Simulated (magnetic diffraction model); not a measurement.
# Magnetic line strength and moment in MnAl₂H₈

A calculated neutron powder pattern of MnAl₂H₈ in the tetragonal space group P4̄n2, with a = 6.067 Å and c = 6.395 Å, at a wavelength of 2.52 Å. The crystal is hypothetical, and its magnetic structure is assumed: collinear order with propagation vector (½, 0, ½), moments of 1.84 μ_B on Mn along [1 1 0]. The right-hand plot follows the strongest magnetic line shown, ½ 0 ½ at 16.5°, as the moment is made smaller. The grey line is a parabola through the largest moment.

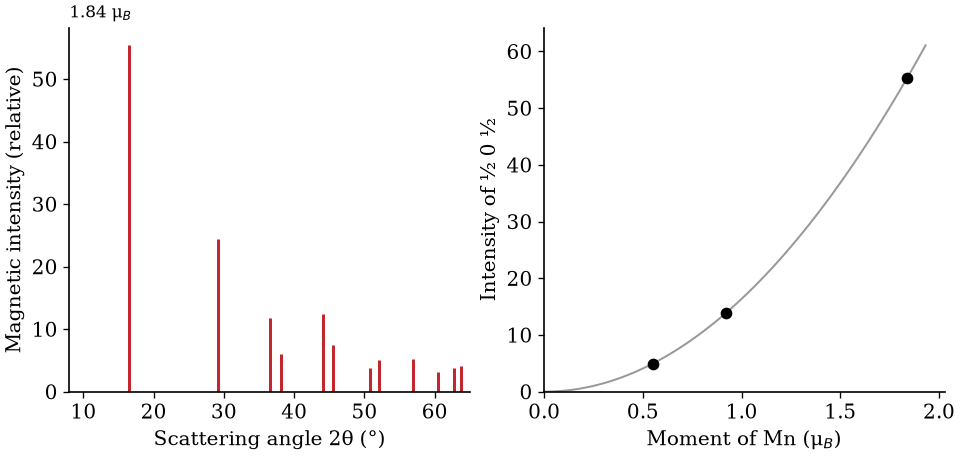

Magnetic intensity goes with the square of the moment: from 1.84 to 0.55 μ_B the moment falls to 30 % and the line to 9 %. Small moments are therefore hard to see with neutrons.
